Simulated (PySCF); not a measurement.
## Electronic structure of C$_{3}$H$_{10}$F$_{2}$OSi$_{2}$ in real space

```xyz
18

C    -2.0825    0.8212   -1.2497
O    -1.1583   -0.1607   -0.8177
C    -1.2331   -0.4835    0.5210
F    -2.4435   -1.1227    0.7867
Si    0.2477   -1.6804    0.8192
Si    2.1229   -0.6343   -0.0576
C     1.7840    1.2579   -0.1965
F     1.1437    1.6983    0.9504
H    -1.9358    1.7545   -0.6937
H    -1.8912    0.9831   -2.3084
H    -3.1104    0.4761   -1.1101
H    -1.2552    0.4143    1.1588
H     0.2620   -1.9589    2.2623
H    -0.1212   -2.9239    0.1365
H     2.5501   -1.0245   -1.4075
H     3.3050   -0.7720    0.8060
H     1.1181    1.4998   -1.0279
H     2.6892    1.8622   -0.2901
```

Geometry: GFN2-xTB.

These are results of PySCF, PBE0/pcSseg-1, SCF density, gas phase, non-relativistic, not measurements.

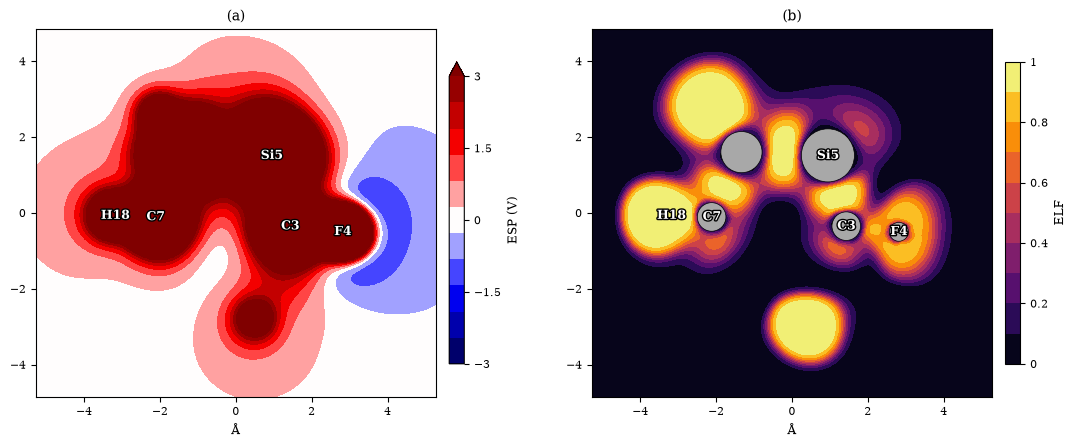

Figure 1. (a) molecular electrostatic potential; (b) ELF on the plane of atoms F4, C3 and Si5. Grey discs cover the atomic cores in the ELF map.

Interpret the plot.

The plane passes through C, F, Si and H nuclei. C–F (1.39 Å): the ELF peaks at about 0.80 between the atoms, as expected for a polar covalent bond. C–Si (1.93 Å): the ELF peaks at about 1 between the atoms; localised, covalent bonding. C–H (1.09 Å): the ELF climbs to about 1 towards the hydrogen, as it does in any bond to H (a covalent bond by its length). The ELF also peaks beside F4, away from the bonds: lone-pair regions. In this plane, outside the dense part of the molecule, the potential is most negative (−1.2 V) near F4.

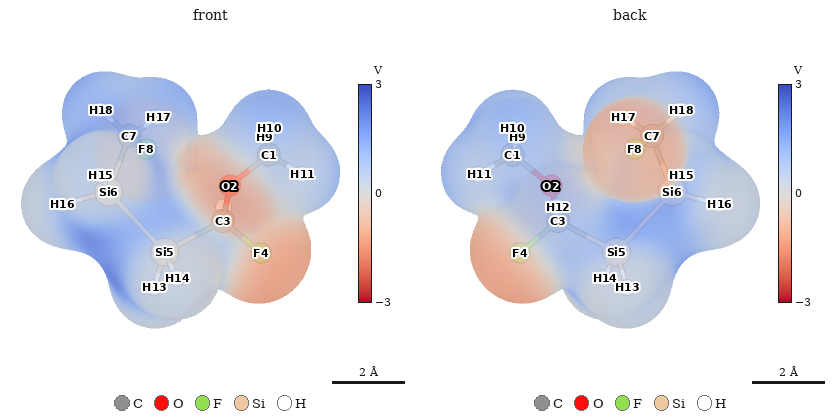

Figure 2. The electrostatic potential painted on the density surface at 0.004 e/bohr³, seen from the front and from behind; the colour scale runs from red (negative) to blue (positive).

Where is the surface potential most negative and most positive?

The most negative region (about −1.2 V) lies over O2 and F4, the most positive (about +2.0 V) over Si5 and Si6.

Time and hardware: the PBE0/pcSseg-1 NMR shielding run behind this (18 atoms in its input) took 71 s (wall time) on one thread of Arm Neoverse N1, with a peak memory of 0.9 GiB. The host was shared with other jobs, which can slow a run.
